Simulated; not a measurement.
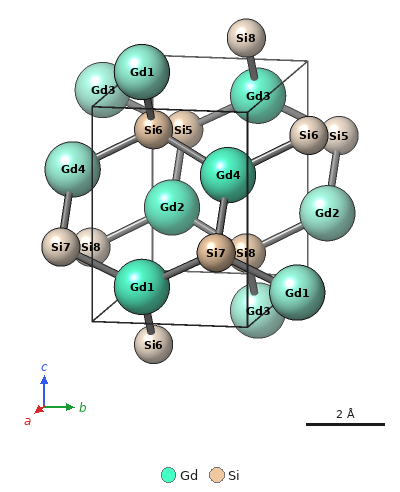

*The structure as given in the input (ball-and-stick view of the cell of the calculation, seen slightly off an axis; neighbours outside the cell are drawn fainter; atoms are numbered from 1 in the order of the input). An atom can appear more than once, as a periodic image.*

Run report: GdSi, geometry relaxation (part 1 of 3)

The run: geometry relaxation of GdSi (Pnma, 8 atoms in the cell). Method and program: DFT PBEsol, scalar-relativistic, plane waves, PAW, spin-polarised.

The structure was built on a prototype by a generator; it need not be a known phase. Figures and captions count atoms from 1; the log counts them from 0 in places.

Input file
```yaml
crystal:
  lattice:
    - [7.67435973, 0.0, 0.0]
    - [0.0, 4.11440651, 0.0]
    - [0.0, 0.0, 5.66045132]
  atoms:
    - { symbol: Gd, position: [0.82, 0.25, 0.125], spin: 7.45 }
    - { symbol: Gd, position: [0.32, 0.25, 0.375], spin: 7.45 }
    - { symbol: Gd, position: [0.18, 0.75, 0.875], spin: 7.45 }
    - { symbol: Gd, position: [0.68, 0.75, 0.625], spin: 7.45 }
    - { symbol: Si, position: [0.125, 0.25, 0.69] }
    - { symbol: Si, position: [0.625, 0.25, 0.81] }
    - { symbol: Si, position: [0.875, 0.75, 0.31] }
    - { symbol: Si, position: [0.375, 0.75, 0.19] }
basis:
  ecutwfc: 420
kpoints:
  mp_grid: { grid: [4, 6, 4] }
hamiltonian:
  xc: pbesol
scf:
  occupations: { method: gaussian, width: 0.1 }
output:
  forces: true
  stress: true
  eigenvalues: true
  populations: true
  hubbard: { sites: [{ species: Gd, l: f }] }
magnetization:
  spin_polarized: true
relax:
  adjacent_minimum: "off"
  f_tol: 0.05
  max_steps: 80
  cell: { stress_tol: 0.5 }
```

Run on 8 threads of Arm Neoverse V2, 24 GiB of memory available, shared host.

Launched with:
```bash
dft run input.yaml --threads 8 --pin off --max-ram 14336MiB --backend cpu --events-out ev --progress --plain --runs-dir out
```

Log
```
Gd: projections on atomic orbitals take those of the free atom [Kr 4d10] 4f7 5s2 5p6 5d1 6s2, of charge +0.00 (hamiltonian.pseudopotentials.projection_atoms); the dataset's partial waves leave at most 2.5e-4 of an orbital's norm unspanned inside its sphere
Engine: dft, aarch64-unknown-linux-gnu
Pseudopotentials: kind: paw
Pseudopotential: Gd, paw, valence charge 18, recommended cutoff 420 eV (normal), Gd.paw
Pseudopotential: Si, paw, valence charge 4, recommended cutoff 420 eV (normal), Si.paw
Functional definition: PBEsol
  exchange = pbesol_x
  correlation = pbesol_c
Crystal: 8 atoms, lattice volume = 178.731 Å³
Basis set: ecut = 420 eV, 3491 PW (Γ), exchange–correlation on 108×60×80 points (8 copies of the dense FFT grid, shifted against one another)
Bands: 71, of which v1, the nominal top of the filled ones, is band 44 counted from 1 (43 counted from 0)
Symmetry: 8 space group operations
Space group: Pnma (ITA 62), of the structure as read, at distance tolerance 5.6e-5 Å
Magnetic group: BNS 62.441 (UNI 539), of the structure as read, at distance tolerance 5.6e-5 Å
k-points: 36 of 96
Non-local potential: Gd, projectors of the file, l = 0: 3, l = 1: 2, l = 2: 2, l = 3: 3
Non-local potential: Si, projectors of the file, l = 0: 2, l = 1: 2, l = 2: 2
PAW form: soft (Blöchl's): semilocal exchange-correlation on the pseudo side does not see the compensation charge
PAW frozen core: Gd, regenerated for the run's functional, and the local potential with it (the file was generated under x = pbe(κ = 0.804, μ = 0.2195149727645171), c = pbe(β = 0.06672455060314922))
PAW frozen core: Si, regenerated for the run's functional, and the local potential with it (the file was generated under x = pbe(κ = 0.804, μ = 0.2195149727645171), c = pbe(β = 0.06672455060314922))
PAW one-centre angular grid: Gd, 590 points (default); XC on 64 Gauss nodes
PAW one-centre angular grid: Si, 110 points (default); XC on 64 Gauss nodes
Initial density: superposition of atomic densities (chi_scale 0.1, normalization cell)
Starting moments: Σ|m| = 29.8 μB on 4 of 8 sites
Initial wavefunctions: pseudopotential atomic-orbital guess
Functional: x = pbesol(κ = 0.804, μ = 0.12345679012345678), c = pbesol(β = 0.046)
SCF iter   1: F=—  HF=-39388.625543 eV  |F-HF|=—  |Δ(HF+E_count)|=         —  Δρ=3.91e-2 (↑2.48e-2 ↓3.91e-2)  dr2=8.92e0  dr2_m=2.15e-1  M=27.873 μB ∫|m|=28.173 μB  β_m=0.30  ethr=3.10e-3  ⟨swp⟩=6.5  Hψ=21728  notcnv=0
Mixer restart at iter 1: flushing history
preconditioner: auto → Kerker (q_TF=auto, 2.424 Å⁻¹)  [metal: Δε(μ)=0.007 eV  Ē_g=10.430 eV  σ=0.100 eV  W_gap=0.04  n_scr=42 (ndim 8)  ℏωp=24.8 eV  f_vac=0.000  D(μ)=4.87/eV (n_scr^D=34)]
spin=Collinear: Kerker preconditioning applied to the charge; magnetization (m = ρ↑ − ρ↓) channel mixes plain (no charge-response kernel on spin).
SCF iter   2: F=—  HF=-39387.874246 eV  |F-HF|=—  |Δ(HF+E_count)|=   7.51e-1  Δρ=2.96e-2 (↑1.73e-2 ↓2.96e-2)  dr2=4.76e0  dr2_m=2.09e-1  M=27.940 μB ∫|m|=28.264 μB  β_m=0.65  ethr=3.10e-3  ⟨swp⟩=3.2  Hψ=9749  notcnv=0  defer=517
SCF iter   3: F=—  HF=-39387.065560 eV  |F-HF|=—  |Δ(HF+E_count)|=   8.09e-1  Δρ=1.03e-2 (↑9.18e-3 ↓1.03e-2)  dr2=6.04e-1  dr2_m=2.04e-3  M=28.216 μB ∫|m|=28.583 μB  β_m=0.56  ethr=3.10e-3  ⟨swp⟩=3.0  Hψ=10297  notcnv=0  defer=518
SCF iter   4: F=—  HF=-39386.983387 eV  |F-HF|=—  |Δ(HF+E_count)|=   8.22e-2  Δρ=3.71e-3 (↑2.49e-3 ↓3.71e-3)  dr2=2.47e-2  dr2_m=9.79e-3  M=28.345 μB ∫|m|=28.703 μB  β_m=0.78  ethr=6.87e-4  ⟨swp⟩=3.0  Hψ=11406  notcnv=0  defer=529
SCF iter   5: F=—  HF=-39387.020392 eV  |F-HF|=—  |Δ(HF+E_count)|=   3.70e-2  Δρ=8.79e-4 (↑8.02e-4 ↓8.79e-4)  dr2=1.31e-3  dr2_m=9.06e-4  M=28.481 μB ∫|m|=28.818 μB  β_m=0.89  ethr=2.80e-5  ⟨swp⟩=2.1  Hψ=9848  notcnv=0  defer=518
SCF iter   6: F=—  HF=-39387.022439 eV  |F-HF|=—  |Δ(HF+E_count)|=   2.05e-3  Δρ=1.61e-4 (↑1.33e-4 ↓1.61e-4)  dr2=1.69e-4  dr2_m=6.62e-6  M=28.516 μB ∫|m|=28.852 μB  β_m=0.94  ethr=1.48e-6  ⟨swp⟩=2.5  Hψ=8530  notcnv=0  defer=518
SCF iter   7: F=—  HF=-39387.022441 eV  |F-HF|=—  |Δ(HF+E_count)|=   2.52e-6  Δρ=6.45e-5 (↑3.97e-5 ↓6.45e-5)  dr2=2.35e-5  dr2_m=4.75e-7  M=28.519 μB ∫|m|=28.855 μB  β_m=0.97  ethr=1.92e-7  ⟨swp⟩=2.0  Hψ=7867  notcnv=0  defer=518
SCF iter   8: F=—  HF=-39387.022434 eV  |F-HF|=—  |Δ(HF+E_count)|=   7.39e-6  Δρ=2.30e-5 (↑1.33e-5 ↓2.30e-5)  dr2=1.66e-6  dr2_m=1.23e-7  M=28.519 μB ∫|m|=28.854 μB  β_m=0.99  ethr=2.67e-8  ⟨swp⟩=2.0  Hψ=8296  notcnv=0  defer=518
SCF iter   9: F=—  HF=-39387.022437 eV  |F-HF|=—  |Δ(HF+E_count)|=   3.12e-6  Δρ=3.96e-6 (↑3.27e-6 ↓3.96e-6)  dr2=1.07e-7  dr2_m=3.08e-9  M=28.518 μB ∫|m|=28.853 μB  β_m=0.99  ethr=1.89e-9  ⟨swp⟩=2.0  Hψ=8318  notcnv=0  defer=518
SCF iter  10: F=-39387.022437 eV  HF=-39387.022437 eV  |F-HF|=1.00e-8  |Δ(HF+E_count)|=   4.90e-8  Δρ=1.62e-6 (↑1.04e-6 ↓1.62e-6)  dr2=1.47e-8  dr2_m=8.98e-10  M=28.517 μB ∫|m|=28.853 μB  ethr=1.14e-10  ⟨swp⟩=11.0  Hψ=24518  notcnv=0
SCF 1 converged in 10 iterations: F = -39387.022437 eV  dr2 = 1.47e-8
  greatest PAW one-centre occupation: 0.999 electrons in one spin orbital (limit 2), on the Gd atom at site 3 (counted from 0), in its partial waves of l = 0
relax step   1: F+E_penalty+E_count = -39387.02243711 eV  Δ(F+E_penalty+E_count) = +0.000e0 eV  max|allowed force component| = 5.501e0 eV/Å  Δτ_max = 0.0000 Å  P = +30.024 GPa  Ω = 178.731 Å³  (10 SCF iters, dr2 threshold 1.00e-7 eV, accepted)
Crystal: 8 atoms, lattice volume = 193.032 Å³
Basis set: ecut = 420 eV, 3777 PW (Γ), exchange–correlation on 108×60×80 points (8 copies of the dense FFT grid, shifted against one another)
Initial density: handed on by an earlier stage of this run
Starting moments: Σ|m| = 29.8 μB on 4 of 8 sites; this step starts from the density that it was given
Initial wavefunctions: those handed on with the density
iter 1 solved again at ethr=8.00e-4 eV; its pass at ethr=3.10e-3 eV (dr2=7.04e-1 eV) is discarded
SCF iter   1: F=—  HF=-39392.806513 eV  |F-HF|=—  |Δ(HF+E_count)|=         —  Δρ=2.92e-2 (↑2.20e-2 ↓2.92e-2)  dr2=7.09e-1  dr2_m=1.07e0  M=28.529 μB ∫|m|=28.885 μB  β_m=0.30  ethr=8.00e-4  ⟨swp⟩=1.1  Hψ=29501  notcnv=0
preconditioner: auto → Kerker (q_TF=auto, 2.394 Å⁻¹)  [metal: Δε(μ)=0.005 eV  Ē_g=10.510 eV  σ=0.100 eV  W_gap=0.03  n_scr=42 (ndim 8)  ℏωp=23.9 eV  f_vac=0.000  D(μ)=6.64/eV (n_scr^D=52)]
spin=Collinear: Kerker preconditioning applied to the charge; magnetization (m = ρ↑ − ρ↓) channel mixes plain (no charge-response kernel on spin).
SCF iter   2: F=—  HF=-39392.886566 eV  |F-HF|=—  |Δ(HF+E_count)|=   8.01e-2  Δρ=2.09e-2 (↑1.62e-2 ↓2.09e-2)  dr2=4.06e-1  dr2_m=5.65e-1  M=28.573 μB ∫|m|=28.923 μB  β_m=0.65  ethr=8.00e-4  ⟨swp⟩=2.5  Hψ=7627  notcnv=0
SCF iter   3: F=—  HF=-39393.013499 eV  |F-HF|=—  |Δ(HF+E_count)|=   1.27e-1  Δρ=2.44e-3 (↑2.44e-3 ↓2.28e-3)  dr2=3.41e-2  dr2_m=3.50e-3  M=28.700 μB ∫|m|=29.033 μB  β_m=0.55  ethr=4.61e-4  ⟨swp⟩=3.0  Hψ=12042  notcnv=0  defer=181
SCF iter   4: F=—  HF=-39392.987286 eV  |F-HF|=—  |Δ(HF+E_count)|=   2.62e-2  Δρ=1.13e-3 (↑8.07e-4 ↓1.13e-3)  dr2=8.95e-3  dr2_m=3.59e-4  M=28.723 μB ∫|m|=29.058 μB  β_m=0.78  ethr=3.87e-5  ⟨swp⟩=2.5  Hψ=10778  notcnv=0  defer=181
SCF iter   5: F=—  HF=-39392.987295 eV  |F-HF|=—  |Δ(HF+E_count)|=   8.51e-6  Δρ=3.67e-4 (↑3.18e-4 ↓3.67e-4)  dr2=6.55e-4  dr2_m=7.07e-5  M=28.755 μB ∫|m|=29.090 μB  β_m=0.80  ethr=1.02e-5  ⟨swp⟩=2.8  Hψ=8839  notcnv=0  defer=181
SCF iter   6: F=—  HF=-39392.987284 eV  |F-HF|=—  |Δ(HF+E_count)|=   1.08e-5  Δρ=1.61e-4 (↑1.61e-4 ↓1.20e-4)  dr2=1.07e-4  dr2_m=1.14e-5  M=28.759 μB ∫|m|=29.094 μB  β_m=0.90  ethr=7.45e-7  ⟨swp⟩=2.6  Hψ=8300  notcnv=0  defer=181
SCF iter   7: F=—  HF=-39392.987298 eV  |F-HF|=—  |Δ(HF+E_count)|=   1.40e-5  Δρ=4.01e-5 (↑2.40e-5 ↓4.01e-5)  dr2=8.59e-6  dr2_m=3.73e-7  M=28.758 μB ∫|m|=29.093 μB  β_m=0.95  ethr=1.22e-7  ⟨swp⟩=2.4  Hψ=8135  notcnv=0  defer=181
SCF iter   8: F=—  HF=-39392.987299 eV  |F-HF|=—  |Δ(HF+E_count)|=   1.09e-6  Δρ=8.94e-6 (↑8.03e-6 ↓8.94e-6)  dr2=4.78e-7  dr2_m=2.73e-8  M=28.756 μB ∫|m|=29.091 μB  β_m=0.97  ethr=9.76e-9  ⟨swp⟩=2.4  Hψ=8381  notcnv=0  defer=181
SCF iter   9: F=-39392.987299 eV  HF=-39392.987299 eV  |F-HF|=2.51e-8  |Δ(HF+E_count)|=   1.54e-7  Δρ=3.61e-6 (↑2.10e-6 ↓3.61e-6)  dr2=6.29e-8  dr2_m=6.00e-9  M=28.756 μB ∫|m|=29.090 μB  ethr=5.43e-10  ⟨swp⟩=8.3  Hψ=28765  notcnv=0
SCF 2 converged in 9 iterations: F = -39392.987299 eV  dr2 = 6.29e-8
relax step   2: F+E_penalty+E_count = -39392.98729898 eV  Δ(F+E_penalty+E_count) = -5.965e0 eV  max|allowed force component| = 4.040e0 eV/Å  Δτ_max = 0.1604 Å  P = +15.138 GPa  Ω = 193.032 Å³  energy of the carried Pulay correction = -3.654e-3 eV  (9 SCF iters, dr2 threshold 8.00e-7 eV, accepted)
[... from here on the SCF iterations and repeated set-up lines of each step are left out, up to the last step ...]
SCF 3 converged in 9 iterations: F = -39396.588859 eV  dr2 = 1.53e-7
relax step   3: F+E_penalty+E_count = -39396.58885874 eV  Δ(F+E_penalty+E_count) = -3.602e0 eV  max|allowed force component| = 3.157e0 eV/Å  Δτ_max = 0.1948 Å  P = +6.162 GPa  Ω = 200.291 Å³  energy of the carried Pulay correction = -5.404e-3 eV  (9 SCF iters, dr2 threshold 8.00e-7 eV, accepted)
SCF 4 converged in 9 iterations: F = -39398.969314 eV  dr2 = 4.45e-8
relax step   4: F+E_penalty+E_count = -39398.96931390 eV  Δ(F+E_penalty+E_count) = -2.380e0 eV  max|allowed force component| = 2.453e0 eV/Å  Δτ_max = 0.1985 Å  P = +0.207 GPa  Ω = 201.786 Å³  energy of the carried Pulay correction = -5.756e-3 eV  (9 SCF iters, dr2 threshold 8.00e-7 eV, accepted)
SCF 5 converged in 8 iterations: F = -39400.809202 eV  dr2 = 2.23e-7
relax step   5: F+E_penalty+E_count = -39400.80920201 eV  Δ(F+E_penalty+E_count) = -1.840e0 eV  max|allowed force component| = 1.985e0 eV/Å  Δτ_max = 0.1915 Å  P = -3.107 GPa  Ω = 197.991 Å³  energy of the carried Pulay correction = -4.857e-3 eV  (8 SCF iters, dr2 threshold 8.00e-7 eV, accepted)
SCF 6 converged in 8 iterations: F = -39402.556816 eV  dr2 = 1.01e-7
relax step   6: F+E_penalty+E_count = -39402.55681590 eV  Δ(F+E_penalty+E_count) = -1.748e0 eV  max|allowed force component| = 1.501e0 eV/Å  Δτ_max = 0.1951 Å  P = -4.492 GPa  Ω = 191.155 Å³  energy of the carried Pulay correction = -3.190e-3 eV  (8 SCF iters, dr2 threshold 8.00e-7 eV, accepted)
SCF 7 converged in 8 iterations: F = -39404.090963 eV  dr2 = 3.23e-7
relax step   7: F+E_penalty+E_count = -39404.09096261 eV  Δ(F+E_penalty+E_count) = -1.534e0 eV  max|allowed force component| = 8.605e-1 eV/Å  Δτ_max = 0.2000 Å  P = -4.657 GPa  Ω = 184.835 Å³  energy of the carried Pulay correction = -1.595e-3 eV  (8 SCF iters, dr2 threshold 8.00e-7 eV, accepted)
SCF 8 converged in 10 iterations: F = -39404.775780 eV  dr2 = 8.52e-10
relax step   8: F+E_penalty+E_count = -39404.77577973 eV  Δ(F+E_penalty+E_count) = -6.848e-1 eV  max|allowed force component| = 3.743e-1 eV/Å  Δτ_max = 0.1812 Å  P = -1.395 GPa  Ω = 175.747 Å³  energy of the carried Pulay correction = +7.996e-4 eV  (10 SCF iters, dr2 threshold 8.00e-7 eV, accepted)
SCF 9 converged in 10 iterations: F = -39404.812573 eV  dr2 = 1.51e-10
relax step   9: F+E_penalty+E_count = -39404.81257279 eV  Δ(F+E_penalty+E_count) = -3.679e-2 eV  max|allowed force component| = 1.001e-1 eV/Å  Δτ_max = 0.0629 Å  P = +0.368 GPa  Ω = 171.711 Å³  energy of the carried Pulay correction = +1.903e-3 eV  (10 SCF iters, dr2 threshold 8.00e-7 eV, accepted)
SCF 10 converged in 8 iterations: F = -39404.848332 eV  dr2 = 1.26e-8
relax step  10: F+E_penalty+E_count = -39404.84833241 eV  Δ(F+E_penalty+E_count) = -3.576e-2 eV  max|allowed force component| = 2.254e-1 eV/Å  Δτ_max = 0.0318 Å  P = +0.326 GPa  Ω = 171.575 Å³  energy of the carried Pulay correction = +1.941e-3 eV  (8 SCF iters, dr2 threshold 8.00e-7 eV, accepted)
SCF 11 converged in 8 iterations: F = -39404.837473 eV  dr2 = 6.63e-8
relax step  11: F+E_penalty+E_count = -39404.83747311 eV  Δ(F+E_penalty+E_count) = +1.086e-2 eV  max|allowed force component| = 1.591e-1 eV/Å  Δτ_max = 0.0740 Å  P = +0.870 GPa  Ω = 170.779 Å³  energy of the carried Pulay correction = +2.161e-3 eV  (8 SCF iters, dr2 threshold 8.00e-7 eV, rejected (line search))
SCF 12 converged in 9 iterations: F = -39404.872712 eV  dr2 = 4.39e-10
```

Timing: the PBEsol cell relaxation behind this (8 atoms in its input) took 2.4 min of wall time on 8 threads of Arm Neoverse V2. The machine was shared, and the program was a development build.
